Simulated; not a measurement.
# Ti2CO2/Ti2CO2 (MXene bilayer): the gap up the ladder of methods

Aim: the gap of Ti2CO2/Ti2CO2 (MXene bilayer) at several levels of theory on one structure, with the time that each takes.

Calculated with an electronic-structure code; density functionals, hybrids and G0W0, plane waves, PAW.

## 1. The starting structure

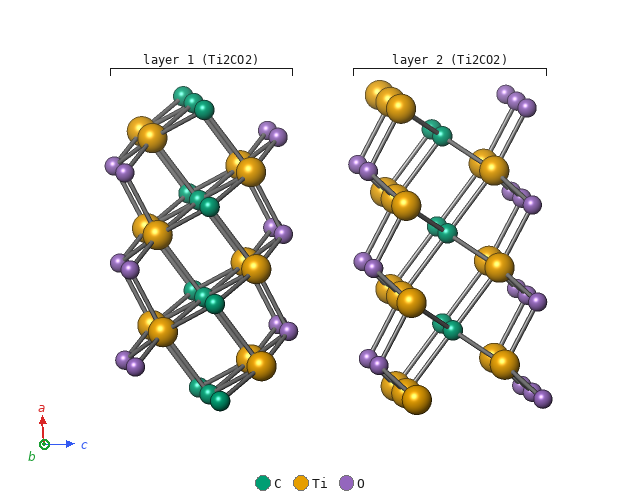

The cell as given, from the side, with the c axis across the page (carbon teal, titanium orange, oxygen purple). 3×2×1 cells are drawn. Bonds to atoms that aren't drawn are left out. Some periodic images of atoms are drawn too.

The cell holds 10 atoms: 2 C, 4 Ti and 4 O. Cell: a = 2.985 Å, b = 2.985 Å, c = 45.500 Å, α = 90.0°, β = 90.0°, γ = 120.0°. Regions: layer 1 (Ti2CO2), 5 atoms (1 C, 2 Ti and 2 O); layer 2 (Ti2CO2), 5 atoms (1 C, 2 Ti and 2 O). Vacuum lies along c.

The structure was relaxed with PBEsol-D3(BJ). At the settings of the band run the largest force is still 0.10 eV/Å. The runs that relaxed it are not among those shown. The Coulomb interaction is cut off across the vacuum.

## 2. PBEsol on the 9×9×1 mesh

Levels along a band path, at the cheap level, show where the edges lie and whether the meshes to come will hold them.

This step: DFT, PBEsol, plane waves, PAW; PAW set soft_1.

input.yaml reads:

```yaml
crystal:
  lattice:
    - [2.9853103339, 0.0, 0.0]
    - [-1.4926551669, 2.5853545873, 0.0]
    - [0.0, 0.0, 45.5]
  atoms:
    - { symbol: C, position: [0.0, 0.0, 0.425971892] }
    - { symbol: Ti, position: [0.3333333333, 0.6666666667, 0.4543806362] }
    - { symbol: Ti, position: [0.6666666667, 0.3333333333, 0.3975927658] }
    - { symbol: O, position: [0.6666666667, 0.3333333333, 0.4740695029] }
    - { symbol: O, position: [0.3333333333, 0.6666666667, 0.3776272809] }
    - { symbol: C, position: [0.6666666667, 0.3333333333, 0.5740211048] }
    - { symbol: Ti, position: [0.3333333333, 0.6666666667, 0.6024019226] }
    - { symbol: Ti, position: [0.0, 0.0, 0.5456576763] }
    - { symbol: O, position: [0.0, 0.0, 0.6223727191] }
    - { symbol: O, position: [0.3333333333, 0.6666666667, 0.5258329942] }
  periodic: [true, true, false]
kpoints:
  mp_grid: { grid: [9, 9, 1] }
  band_path:
    path:
      - [0, 0, 0]
      - [0.5, 0, 0]
      - [0.3333333333333, 0.3333333333333, 0]
      - [0, 0, 0]
    npoints: 10
hamiltonian:
  xc: pbesol
  pseudopotentials: { kind: paw, paw: { folder: soft_1 }, xc_functional: pbe }
scf:
  occupations: { method: fermi_dirac, width: 0.02 }
  n_extra_bands: 7
output:
  eigenvalues: true
  forces: true
  stress: true
  write_density: true
  write_potential: true
  elf: true
  volumetric_format: npy
```

On the command line:

```console
> dft run input.yaml --threads 4 --pin off --max-ram 17510MiB --backend cpu --events-out ev --progress --plain --runs-dir out
```

Numbers of over 12 decimals in the logs are rounded to 6 here.

The program printed:

```text
scf.n_extra_bands = 7 over 40 filled bands (N_el = 80.0): the run solves 47 bands
Engine: dft, aarch64-unknown-linux-gnu
Pseudopotentials: kind: paw
Pseudopotential: C, paw, valence charge 4, recommended cutoff 420 eV (normal), soft_1/C.paw
Pseudopotential: Ti, paw, valence charge 12, recommended cutoff 420 eV (normal), soft_1/Ti.paw
Pseudopotential: O, paw, valence charge 6, recommended cutoff 420 eV (normal), soft_1/O.paw
Functional definition: PBEsol
  exchange = pbesol_x
  correlation = pbesol_c
Crystal: 10 atoms, lattice volume = 351.173 Å³
Basis set: ecut = 420 eV, 6669 PW (Γ), exchange–correlation on 40×40×640 points (8 copies of the dense FFT grid, shifted against one another)
Bands: 47, of which v1, the nominal top of the filled ones, is band 40 counted from 1 (39 counted from 0)
Symmetry: 6 space group operations
Space group: P3m1 (ITA 156), of the structure as read, at distance tolerance 7.1e-5 Å
k-points: 12 of 81 (time reversal used)
Non-local potential: C, projectors of the file, l = 0: 2, l = 1: 2, l = 2: 1
Non-local potential: Ti, projectors of the file, l = 0: 3, l = 1: 2, l = 2: 3, l = 3: 1
Non-local potential: O, projectors of the file, l = 0: 2, l = 1: 2, l = 2: 1
PAW form: soft (Blöchl's): semilocal exchange-correlation on the pseudo side does not see the compensation charge
PAW frozen core: C, regenerated for the run's functional, and the local potential with it (the file was generated under x = pbe(κ = 0.804, μ = 0.219515), c = pbe(β = 0.066725))
PAW frozen core: Ti, regenerated for the run's functional, and the local potential with it (the file was generated under x = pbe(κ = 0.804, μ = 0.219515), c = pbe(β = 0.066725))
PAW frozen core: O, regenerated for the run's functional, and the local potential with it (the file was generated under x = pbe(κ = 0.804, μ = 0.219515), c = pbe(β = 0.066725))
PAW one-centre angular grid: C, 110 points (default); XC on 64 Gauss nodes
PAW one-centre angular grid: Ti, 590 points (default); XC on 64 Gauss nodes
PAW one-centre angular grid: O, 110 points (default); XC on 64 Gauss nodes
Initial density: superposition of atomic densities (neutral atoms: chi_scale 0, normalization atom)
Initial wavefunctions: pseudopotential atomic-orbital guess
Functional: x = pbesol(κ = 0.804, μ = 0.123457), c = pbesol(β = 0.046)
SCF iter   1: F=—  HF=-12656.600571 eV  |F-HF|=—  |Δ(HF+E_count)|=         —  Δρ=1.16e-1  dr2=5.61e1  ethr=3.10e-3  ⟨swp⟩=9.6  Hψ=3417  notcnv=0
preconditioner: auto → Resta (q_TF=auto, 2.132 Å⁻¹)  ε∞=2.6  [insulator: Δε(μ)=2.719 eV  Ē_g=10.901 eV  σ=0.020 eV  W_gap=1.00  n_scr=30 (ndim 8)  ℏωp=13.7 eV  f_vac=0.684  D(μ)=0.00/eV (n_scr^D=0)  ε∞_Penn≈2.6  vacuum switching on, ρ_ref=8.6e-3 e/Å³]
SCF iter   2: F=—  HF=-12648.340261 eV  |F-HF|=—  |Δ(HF+E_count)|=    8.26e0  Δρ=1.01e-1  dr2=3.70e1  ethr=3.10e-3  ⟨swp⟩=6.8  Hψ=2040  notcnv=0  defer=22
preconditioner: auto → LDOS  [insulator: Δε(μ)=0.049 eV  Ē_g=7.399 eV  σ=0.020 eV  W_gap=0.53  n_scr=30 (ndim 8)  ℏωp=13.7 eV  f_vac=0.687  D(μ)=2.82/eV (n_scr^D=16)  ε∞_Penn≈4.4  β→1.0]
SCF iter   3: F=—  HF=-12643.677240 eV  |F-HF|=—  |Δ(HF+E_count)|=    4.66e0  Δρ=2.21e-2  dr2=2.04e0  ethr=3.10e-3  ⟨swp⟩=4.8  Hψ=1669  notcnv=0  defer=10
SCF iter   4: F=—  HF=-12643.277464 eV  |F-HF|=—  |Δ(HF+E_count)|=   4.00e-1  Δρ=5.81e-3  dr2=1.93e-1  ethr=2.55e-3  ⟨swp⟩=3.9  Hψ=1215  notcnv=0  defer=14
SCF iter   5: F=—  HF=-12643.285431 eV  |F-HF|=—  |Δ(HF+E_count)|=   7.97e-3  Δρ=5.87e-3  dr2=1.58e-1  ethr=2.41e-4  ⟨swp⟩=4.5  Hψ=1497  notcnv=0  defer=17
SCF iter   6: F=—  HF=-12643.261934 eV  |F-HF|=—  |Δ(HF+E_count)|=   2.35e-2  Δρ=2.58e-3  dr2=2.66e-2  ethr=1.98e-4  ⟨swp⟩=3.8  Hψ=1044  notcnv=0  defer=14
SCF iter   7: F=—  HF=-12643.257390 eV  |F-HF|=—  |Δ(HF+E_count)|=   4.54e-3  Δρ=8.40e-4  dr2=4.15e-3  ethr=3.32e-5  ⟨swp⟩=5.0  Hψ=1398  notcnv=0  defer=12
SCF iter   8: F=—  HF=-12643.256762 eV  |F-HF|=—  |Δ(HF+E_count)|=   6.29e-4  Δρ=1.74e-4  dr2=1.23e-4  ethr=5.18e-6  ⟨swp⟩=3.2  Hψ=1132  notcnv=0  defer=12
SCF iter   9: F=—  HF=-12643.256756 eV  |F-HF|=—  |Δ(HF+E_count)|=   5.73e-6  Δρ=8.61e-5  dr2=3.49e-5  ethr=1.54e-7  ⟨swp⟩=3.2  Hψ=1230  notcnv=0  defer=12
SCF iter  10: F=—  HF=-12643.256868 eV  |F-HF|=—  |Δ(HF+E_count)|=   1.12e-4  Δρ=7.07e-5  dr2=3.21e-5  ethr=4.36e-8  ⟨swp⟩=2.8  Hψ=1167  notcnv=0  defer=12
SCF iter  11: F=—  HF=-12643.256864 eV  |F-HF|=—  |Δ(HF+E_count)|=   4.02e-6  Δρ=1.84e-5  dr2=5.39e-6  ethr=4.02e-8  ⟨swp⟩=2.6  Hψ=926  notcnv=0  defer=12
SCF iter  12: F=—  HF=-12643.256864 eV  |F-HF|=—  |Δ(HF+E_count)|=   6.06e-8  Δρ=1.02e-5  dr2=2.71e-6  ethr=6.74e-9  ⟨swp⟩=3.2  Hψ=1201  notcnv=0  defer=12
SCF iter  13: F=—  HF=-12643.256863 eV  |F-HF|=—  |Δ(HF+E_count)|=   3.57e-7  Δρ=6.88e-6  dr2=8.72e-7  ethr=3.38e-9  ⟨swp⟩=2.4  Hψ=800  notcnv=0  defer=12
SCF iter  14: F=—  HF=-12643.256863 eV  |F-HF|=—  |Δ(HF+E_count)|=   2.54e-8  Δρ=3.46e-6  dr2=1.24e-7  ethr=1.09e-9  ⟨swp⟩=2.4  Hψ=737  notcnv=0  defer=12
SCF iter  15: F=-12643.256863 eV  HF=-12643.256863 eV  |F-HF|=3.11e-8  |Δ(HF+E_count)|=   1.98e-7  Δρ=1.67e-6  dr2=1.06e-8  ethr=1.25e-10  ⟨swp⟩=27.8  Hψ=6155  notcnv=0
SCF 1 converged in 15 iterations: F = -12643.256863 eV  dr2 = 1.06e-8
[...]
NSCF: frozen V_eff on 31 k-points
WARN: The output density's exchange-correlation potential varies sharply where the density is thin. Do not read a vacuum level from v_tot or v_xc, or from such a field of the output density. On a cell that repeats whose density bears no net charge and no dipole along the vacuum's axis use v_es (v_loc + v_h of the components); under efield.dipole_correction with no amplitude use v_es + v_field, which holds any externa [...]
SCF converged after 15 iterations
Free energy (F): -12643.256863 eV
Harris-Foulkes:  -12643.256863 eV  (|F-HF|=3.11e-8)
Internal energy: -12643.256437 eV  (E = F + TS)
E sigma→0 (E₀):  -12643.256650 eV
Entropy (-TS):   -0.000427 eV (-0.043 meV/atom)
Fermi energy:    -5.702283 eV
--- Per-component energies (eV) ---
  E_band       = -2071.695646
  E_kinetic    = 1968.107547
  E_local      = -535227.093325  (includes V_loc(G=0)·N_el)
  E_nonlocal   = 496.964393
  E_hartree    = 266313.876358
  E_xc         = -842.948149
  E_vxc        = -1066.076546  (∫ρ·V_xc dr)
  E_paw        = -4881.673732  (= ΣΔE_a)
  E_vpaw       = -871.345661  (= ΣTr[D̂ρ^β])
  E_aug_tail   = 0.002876  (compensation charges beyond the density's cutoff)
  E_ewald      = 259528.766705
  E_core_change = 0.740891  (= ΣΔE_core)
  E_smearing   = -0.000427  (= −TS)
  E_closure    = -0.000000  (closes the sum)
  Σ components = -12643.256863   (vs F -12643.256863, Δ=0.00e0)
--- Forces (eV/Å), atoms counted from 1 ---
  atom   1  C     -0.00000000     0.00000000    -0.01835625
  atom   2  Ti     0.00000000     0.00000000    -0.05616003
  atom   3  Ti    -0.00000000    -0.00000000    -0.09626139
  atom   4  O      0.00000000     0.00000000    -0.00152964
  atom   5  O     -0.00000000     0.00000000    -0.02920037
  atom   6  C     -0.00000000    -0.00000000     0.01820965
  atom   7  Ti    -0.00000000    -0.00000000     0.09615113
  atom   8  Ti     0.00000000     0.00000000     0.05655027
  atom   9  O     -0.00000000    -0.00000000     0.02923562
  atom  10  O      0.00000000     0.00000000     0.00136628
  max |Σ_I F_I| component: 5.26e-6 eV/Å
--- 2D stress c σ (N/m, compression-positive) ---
        4.918528      -0.000000       0.000000
       -0.000000       4.918528       0.000000
        0.000000       0.000000       0.000000
  P = ½ c Tr σ = 4.9185 N/m
--- Band table (eV; the first three rows and the last of 12) ---
  k-point 0: bands = [... 36 lower, -5.8961, -5.8961, -5.7625, -5.7625, -5.2519, -5.2519, -5.1299, -5.1299, ... 3 higher]
  k-point 1: bands = [... 36 lower, -6.9178, -6.6565, -6.6083, -6.4783, -5.0980, -4.9738, -4.6281, -4.5014, ... 3 higher]
  k-point 2: bands = [... 36 lower, -7.2722, -7.1912, -7.1451, -7.0434, -5.2973, -5.1641, -4.4416, -4.3204, ... 3 higher]
  k-point 11: bands = [... 36 lower, -8.8671, -8.8428, -8.7140, -8.6802, -4.6985, -4.5843, -4.2647, -4.2399, ... 3 higher]
```

Elapsed: 21 s, on 4 threads of Arm Neoverse V1, shared host; peak memory 0.96 GiB; 82 s of CPU time.

The column dr2 measures how far the density is from self-consistency, as an energy; F and HF (Harris–Foulkes) agree once it is small.

Numbers from this step:

```yaml
filled_bands: 40
gap: 0.1257 eV
valence_top_at: Γ
conduction_bottom_at: M
least_direct_gap: 0.5107 eV
cell_height: 45.5 Å
thickness_between_outer_atoms: 11.14 Å
ionisation_potential_top_face: 5.703 eV
electron_affinity_top_face: 5.577 eV
```

The gap is indirect, with the least direct gap 0.38 eV higher.

## 3. PBEsol+SOC on the 9×9×1 mesh

The many-body steps leave out spin-orbit coupling, so its effect is taken from a two-component run, with twice the bands.

This step: DFT, PBEsol with spin-orbit coupling, plane waves, PAW; PAW set soft_1.

Edit input.yaml of step 2 so:

```diff
@@ -20,14 +20,13 @@
   band_path:
-    path:
-      - [0, 0, 0]
-      - [0.5, 0, 0]
-      - [0.3333333333333, 0.3333333333333, 0]
-      - [0, 0, 0]
-    npoints: 10
+    path: [[0.0, 0.0, 0.0], [0.5, 0.0, 0.0], [0.3333333333, 0.3333333333, 0.0]]
+    npoints: 1
 hamiltonian:
   xc: pbesol
-  pseudopotentials: { kind: paw, paw: { folder: soft_1 }, xc_functional: pbe }
+  pseudopotentials: { kind: paw_fr, paw: { folder: soft_1 }, xc_functional: pbe }
 scf:
   occupations: { method: fermi_dirac, width: 0.02 }
-  n_extra_bands: 7
+  n_extra_bands: 14
+magnetization:
+  noncollinear: true
+  spin_orbit: true
 output:
```

The program printed:

```text
[...]
non-collinear run that drives no moment, with spin-orbit: no starting moment large enough to seed its density (crystal.atoms[].spin), no starting occupations that ask for one, no magnetisation constraint and no magnetic field, so the semilocal B_xc is pinned to zero
Crystal: 10 atoms, lattice volume = 351.173 Å³
Basis set: ecut = 420 eV, 6669 PW (Γ), exchange–correlation on 40×40×640 points (8 copies of the dense FFT grid, shifted against one another)
Bands: 94, of which v1, the nominal top of the filled ones, is band 80 counted from 1 (79 counted from 0)
Symmetry: 6 space group operations + 6 with time reversal
[...]
k-points: 12 of 81 (time reversal used)
Projection manifold: j_resolved (fully-relativistic pseudo-atomic orbitals)
[...]
atom   6  C     -0.00000000    -0.00000000     0.01794938
  atom   7  Ti    -0.00000000    -0.00000000     0.09602399
  atom   8  Ti     0.00000000     0.00000000     0.05710187
  atom   9  O     -0.00000000     0.00000000     0.02923455
  atom  10  O      0.00000000     0.00000000     0.00115254
  max |Σ_I F_I| component: 2.95e-5 eV/Å
--- 2D stress c σ (N/m, compression-positive) ---
        4.915525      -0.000000       0.000000
       -0.000000       4.915525       0.000000
        0.000000       0.000000       0.000000
  P = ½ c Tr σ = 4.9155 N/m
--- Band table (eV; the first three rows and the last of 12) ---
  k-point 0: bands = [... 76 lower, -5.7721, -5.7721, -5.7542, -5.7542, -5.2526, -5.2526, -5.2506, -5.2506, ... 10 higher]
  k-point 1: bands = [... 76 lower, -6.6078, -6.6076, -6.4787, -6.4786, -5.0979, -5.0975, -4.9746, -4.9742, ... 10 higher]
  k-point 2: bands = [... 76 lower, -7.1461, -7.1459, -7.0434, -7.0434, -5.2970, -5.2970, -5.1646, -5.1646, ... 10 higher]
  k-point 11: bands = [... 76 lower, -8.7155, -8.7132, -8.6820, -8.6789, -4.6983, -4.6980, -4.5850, -4.5845, ... 10 higher]
[key lines of the parts left out:]
SCF converged after 16 iterations
Magnetization: |M| = 0.0000 μB,  M = (+0.0000, +0.0000, +0.0000) μB
Free energy (F): -12643.532228 eV
Fermi energy:    -5.701555 eV
```

Elapsed: 2 min, on 4 threads; peak memory 3 GiB; 7.6 min of CPU time.

This step gave:

```
gap                             : 0.1178 eV
valence top at                  : Γ
conduction bottom at            : M
least direct gap                : 0.5017 eV
cell height                     : 45.5 Å
thickness between outer atoms   : 11.14 Å
ionisation potential (top face) : 5.695 eV
electron affinity (top face)    : 5.577 eV
```

The gap stands −0.01 eV against PBEsol.

## 4. HSE06 on the 6×6×1 mesh

HSE06 mixes in a quarter of exact exchange at short range. Exchange couples all pairs of k points, which makes a full band path dear, so levels are read on the mesh and at chosen points.

This step: DFT, HSE06, plane waves, PAW; PAW set soft_1.

Edit input.yaml of step 3 so:

```diff
@@ -18,3 +18,3 @@
 kpoints:
-  mp_grid: { grid: [9, 9, 1] }
+  mp_grid: { grid: [6, 6, 1] }
   band_path:
@@ -23,17 +23,8 @@
 hamiltonian:
-  xc: pbesol
-  pseudopotentials: { kind: paw_fr, paw: { folder: soft_1 }, xc_functional: pbe }
+  xc: hse06
+  pseudopotentials: { kind: paw, paw: { folder: soft_1 } }
 scf:
-  occupations: { method: fermi_dirac, width: 0.02 }
-  n_extra_bands: 14
-magnetization:
-  noncollinear: true
-  spin_orbit: true
+  occupations: { method: fixed }
+  n_extra_bands: 7
 output:
   eigenvalues: true
-  forces: true
-  stress: true
-  write_density: true
-  write_potential: true
-  elf: true
-  volumetric_format: npy
```

The program printed:

```text
[...]
davidson cushion auto → on  (no smearing: the cushion is to keep the highest requested band from converging to the state above it; pin scf.eigensolver.cushion to override)
Crystal: 10 atoms, lattice volume = 351.173 Å³
Basis set: ecut = 420 eV, 6669 PW (Γ)
Bands: 47, of which v1, the nominal top of the filled ones, is band 40 counted from 1 (39 counted from 0)
Symmetry: 6 space group operations
[...]
k-points: 7 of 36 (time reversal used)
[...]
k-point 0: bands = [... 36 lower, -6.4468, -6.4468, -6.2372, -6.2372, -4.9199, -4.9199, -4.7239, -4.7239, ... 3 higher]
  k-point 1: bands = [... 36 lower, -7.7134, -7.5638, -7.4901, -7.3587, -4.8934, -4.6922, -4.0478, -3.8497, ... 3 higher]
  k-point 2: bands = [... 36 lower, -8.6390, -8.4375, -8.2488, -8.0468, -5.2307, -5.0178, -3.6129, -3.5605, ... 3 higher]
  k-point 6: bands = [... 36 lower, -9.9233, -9.9131, -9.7134, -9.6866, -4.2413, -4.0534, -3.7119, -3.6893, ... 3 higher]
  the weakly bound empty levels are not read free of the cell's end (exact_exchange)
[key lines of the parts left out:]
Free energy (F): -12778.345449 eV
Fermi energy:    -6.237154 eV
```

Run time: 3 min. Hardware: 4 threads; peak memory 5 GiB.

Numbers from this step:

```yaml
gap: 0.8189 eV
valence_top_at: Γ
conduction_bottom_at: M
least_direct_gap: 1.317 eV
ionisation_potential_top_face: 6.137 eV
electron_affinity_top_face: 5.318 eV
```

The gap stands +0.69 eV against PBEsol.

[end of part 1 of 2]

[Paths, hosts, dates, memory and timing lines, banners, echoed tables and standing remarks are left out of the program output.]

[Logs are printed without paths, hosts, clocks, repeated set-up lines and the standing remarks that a program may print on its own settings, such as how far it seeks lower states.]

[Runs of the session that timed out or met a known fault of the program may be left out.]

[Cells called generated may have been cut or substituted from an entry of the Crystallography Open Database or the Materials Project.]

[Hosts, paths, dates, database ids (printed as entryN), source tags and the programs' standing remarks are cut or masked in the printed files.]
